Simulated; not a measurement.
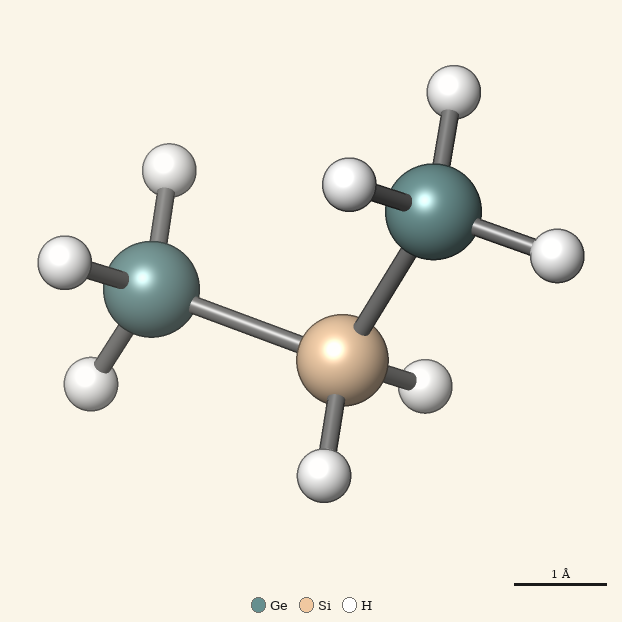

A ball-and-stick model of a molecule.

The geometry was computed by an optimisation with PBE0-D4/def2-TZVP.

Identify the structure.

The molecule is Ge2H8Si. SMILES: `[GeH3][SiH2][GeH3]`. Among its groups: Si–H bond. This geometry has C2v symmetry. Coordination: 2 Ge tetrahedral; 1 Si tetrahedral.

The parts below concern this one geometry. Atoms keep their numbers from picture to picture.

### Geometry

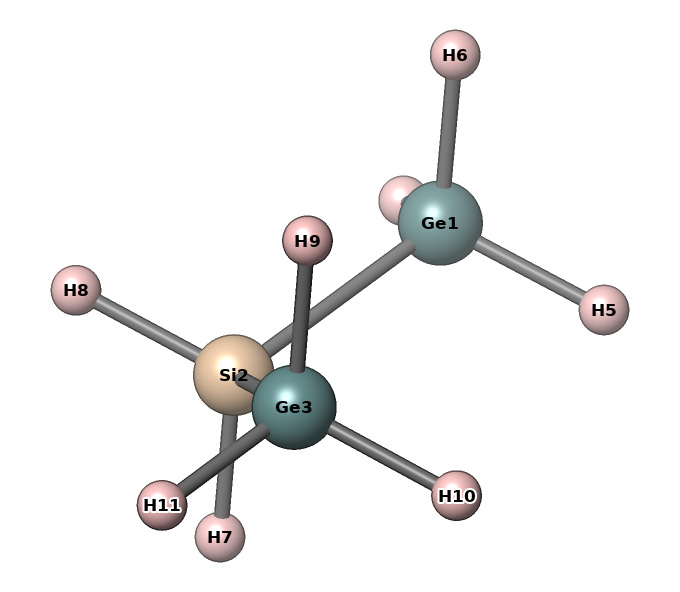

Si2 lies behind Ge3. The molecule seen a little off the Ge3–Si2 bond, Ge3 in front. Atoms fade into the background with distance from the viewer.

> What is the torsion angle H9–Ge3–Si2–Ge1? The sign is positive where the front bond must turn clockwise to cover the back bond.

60°, synclinal (gauche). The bonds about Ge3–Si2 are staggered.

### Levels of theory compared

Program: an electronic-structure code.

Compare HOMO energy (eV) at these levels: BLYP-D4/def2-TZVPP; CAM-B3LYP-D4/def2-TZVPP; PBE0-D4/def2-SVP; r2SCAN0-D4/def2-TZVPP; revPBE-D4/def2-TZVPP; ωB97M-V/def2-TZVPP.

| level | HOMO energy (eV) |
| --- | --- |
| BLYP-D4/def2-TZVPP | −6.75 |
| CAM-B3LYP-D4/def2-TZVPP | −9.15 |
| PBE0-D4/def2-SVP | −7.97 |
| r2SCAN0-D4/def2-TZVPP | −8.11 |
| revPBE-D4/def2-TZVPP | −6.86 |
| ωB97M-V/def2-TZVPP | −9.91 |

### Vibrations

Harmonic vibrations computed with RKS PBE0-D4/def2-TZVP at a stationary point of the same level.

> How many vibrational modes are there, and where do they lie?

27 modes: 70, 75, 87, 309, 312, 385, 393, 413, 509, 548, 682, 694, 798, 808, 880, 882, 883, 885, 922, 2140, 2144, 2149, 2150, 2151, 2152, 2207, 2218 cm⁻¹.

### Charges

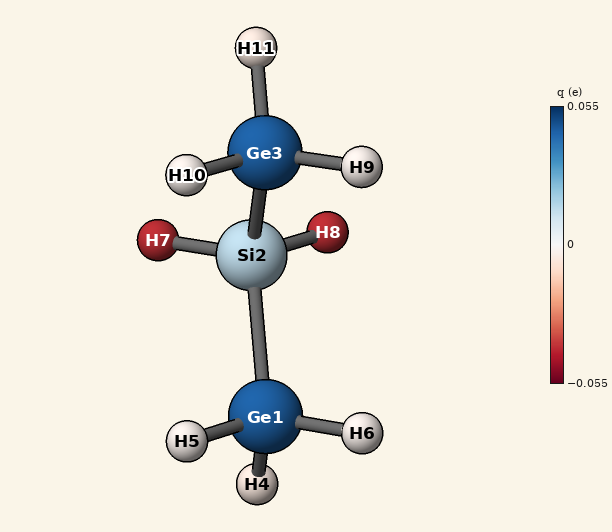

Atoms are coloured by their Mulliken charges. Properties computed with RKS PBE-D4/def2-TZVPP.

> Which atom carries the highest charge (most positive or least negative)?

Ge1, Ge3 (0.04 e).

> And the lowest?

H7, H8 (−0.04 e).

List the Mulliken charges.

```csv
atom,value (e)
Ge1,0.04
Si2,0.01
Ge3,0.04
H4,−0.01
H5,0.00
H6,0.00
H7,−0.04
H8,−0.04
H9,0.00
H10,0.00
H11,−0.01
```

Mulliken values depend strongly on the basis set and can even reverse the polarity of a bond.

Time and hardware: 9 timed runs behind this (inputs of 11 atoms) needed 1.2 s to 1.8 min of wall time each (median 3.4 s), on 4 threads of Intel Xeon Platinum 8488C. Among them: PBE0-D4/def2-SVP single point, 1.2 s; BLYP-D4/def2-TZVPP single point, 1.6 s; PBE-D4/def2-TZVPP single point, 1.9 s; r2SCAN0-D4/def2-TZVPP single point, 3.6 s; wB97M-V/def2-TZVPP single point, 8.5 s; PBE0-D4/def2-TZVP vibrational analysis, 1.8 min. Launch command: `dft run in.yaml --threads 4 --pin off --events-out ev --progress --plain --max-ram 10444MiB`. This isn't a like-for-like benchmark. The hosts were shared with other jobs. The program was a development build.
